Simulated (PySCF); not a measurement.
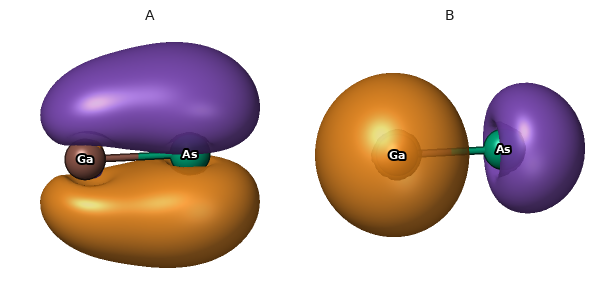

Figure 1: GaAs (charge −1, doublet). Two frontier β-spin orbitals, each drawn at the value that holds 80 % of its norm (orange and purple are the two phases), in no order; of a degenerate pair one member is drawn.

The calculation used PySCF 2.14.0, PBE0/def2-TZVPPD, non-relativistic Hamiltonian with scalar-relativistic core potentials where named, at a bond length of 2.227 Å.

**Label each orbital by symmetry, say whether it is occupied, and order them by energy.**

Orbital B: σ, occupied in this spin, −3.72 eV; shared between the atoms (Ga 65 %, As 35 %).
Orbital A: π, occupied in this spin, −0.21 eV; mainly on As (65 %).
